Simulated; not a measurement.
# C4H8O (SMILES CCCC=O) at PBE0/6-31G(d) (spherical functions)

What is the electronic atomisation energy of C4H8O at PBE0/6-31G* (spherical functions)? 

The results are computed with an electronic-structure code.

**1. The system as given**

C4H8O: 13 atoms, total charge 0, spin state singlet. SMILES: `CCCC=O`. The coordinates come from a PBE0-D4/def2-TZVP relaxation.

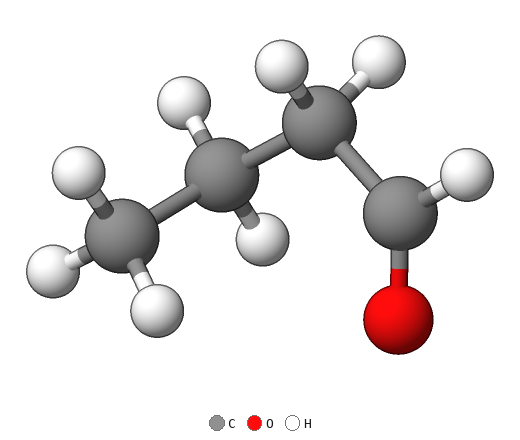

The structure, seen from a chosen angle (carbon grey, oxygen red, hydrogen white).

**2. A single-point energy at PBE0/6-31G(d) (spherical functions)**

in.yaml reads:

```yaml
crystal:
  periodic: [false, false, false]
  atoms:
    - {symbol: C, position_ang: [-1.358800, 0.247600, 0.768800]}
    - {symbol: C, position_ang: [0.157400, 0.343500, 0.817500]}
    - {symbol: C, position_ang: [0.841700, -0.545800, -0.204400]}
    - {symbol: C, position_ang: [0.730100, -0.083300, -1.626300]}
    - {symbol: O, position_ang: [0.239700, 0.954200, -1.979300]}
    - {symbol: H, position_ang: [-1.817000, 0.888100, 1.525300]}
    - {symbol: H, position_ang: [-1.694400, -0.776900, 0.955600]}
    - {symbol: H, position_ang: [-1.740200, 0.557700, -0.205500]}
    - {symbol: H, position_ang: [0.513100, 0.070500, 1.815300]}
    - {symbol: H, position_ang: [0.465500, 1.378500, 0.645000]}
    - {symbol: H, position_ang: [0.464500, -1.576800, -0.164500]}
    - {symbol: H, position_ang: [1.919000, -0.637400, -0.005700]}
    - {symbol: H, position_ang: [1.164600, -0.781200, -2.376600]}
basis:
  gaussian:
    orbitals: 6-31G_st_-spherical.json
accuracy: high
output:
  orbitals: {seedname: orbitals}
hamiltonian:
  xc: {name: PBE0}
```

The basis set 6-31G* is read from a file made from the Basis Set Exchange's data (not shown).

Run with:

```console
$ dft run in.yaml --threads 1 --pin off --max-ram 3480MiB --events-out events.jsonl --progress --plain --runs-dir runs
```

Standard output:

```text
Warning: RAYON_NUM_THREADS=1 ignored (pool sized by the plan → 1); use --threads N
Functional definition: PBE0
  name "PBE0"
  parameter a = 0.25
  parameter kappa = 0.804
  parameter beta = 0.06672455060314922
  exchange = (1 - a)*pbe_x(kappa = kappa, mu = beta*pi^2/3) + a*exact_x
  correlation = pbe_c(beta = beta)
2180 factors; integrals over basis functions are off by at most 3.1e-9 eV
mean field evaluation 1: about -6310.9371 eV, gradient 5.5e1 eV
mean field evaluation 2: about -6305.0826 eV, gradient 7.8e1 eV
mean field evaluation 4: about -6317.4889 eV, gradient 3.1e0 eV
mean field evaluation 8: about -6317.8581 eV, gradient 2.9e-1 eV
mean field evaluation 16: about -6317.8584 eV, gradient 5.8e-5 eV
mean field -6317.85836426 eV, -232.1770124883 hartree, gradient 4.1e-8 eV, S^2 0.000000; 0 other end points of the search recorded, 0 dependent functions left out
reference -6317.85836604 eV, -232.1770125536 hartree; 20, 20 occupied and 66, 66 virtual orbitals, 2180 factors
Total energy: -6317.85836604 eV, -232.1770125536 hartree
```

Wall time 9.9 s (1 thread of AMD EPYC 7R43 (Zen 3), shared host); peak memory 0.32 GiB.

**3. The C atom at the same level**

input.yaml reads:

```yaml
crystal:
  periodic: [false, false, false]
  atoms:
    - {symbol: C, position_ang: [0.000000, 0.000000, 0.000000]}
basis:
  gaussian:
    orbitals: 6-31G_st_-spherical.json
magnetization:
  spin_polarized: true
  initial_magnetization: 2
hamiltonian:
  xc: pbe0
accuracy: high
```

The basis set 6-31G* is read from a file made from the Basis Set Exchange's data (not shown).

Run the same way, it converges to -37.79246 Eh (log not shown).

**4. The H atom at the same level**

job.yaml reads:

```yaml
crystal:
  periodic: [false, false, false]
  atoms:
    - {symbol: H, position_ang: [0.000000, 0.000000, 0.000000]}
basis:
  gaussian:
    orbitals: "6-31G*"
magnetization:
  spin_polarized: true
  initial_magnetization: 1
hamiltonian:
  xc: {name: PBE0}
accuracy: high
```

Run the same way, it converges to -0.49911 Eh (log not shown).

**5. The O atom, same level**

input.yaml reads:

```yaml
crystal:
  periodic: [false, false, false]
  atoms:
    - {symbol: O, position_ang: [0.000000, 0.000000, 0.000000]}
basis:
  gaussian: {orbitals: 6-31G_st_-spherical.json}
magnetization: {spin_polarized: true, initial_magnetization: 2}
hamiltonian: {xc: pbe0}
accuracy: high
```

The basis set 6-31G* is read from a file made from the Basis Set Exchange's data (not shown).

Run the same way, it converges to -74.98386 Eh (log not shown).

**6. Summary of results**

Level: PBE0/6-31G* (spherical functions).

| quantity | value |
| --- | --- |
| molecule: total energy | -232.17701 Eh |
| molecule: HOMO energy | -7.14 eV |
| molecule: LUMO energy | -0.20 eV |
| molecule: HOMO–LUMO gap | 6.94 eV |
| C atom: total energy | -37.79246 Eh |
| C atom: ⟨S²⟩ | 2.002 |
| H atom: total energy | -0.49911 Eh |
| H atom: ⟨S²⟩ | 0.750 |
| O atom: total energy | -74.98386 Eh |
| O atom: ⟨S²⟩ | 2.002 |
| electronic atomisation energy | 55.251 eV |

In words: Taking the molecule apart into free atoms costs 55.25 eV (5331 kJ/mol), before zero-point energy and without spin-orbit coupling.
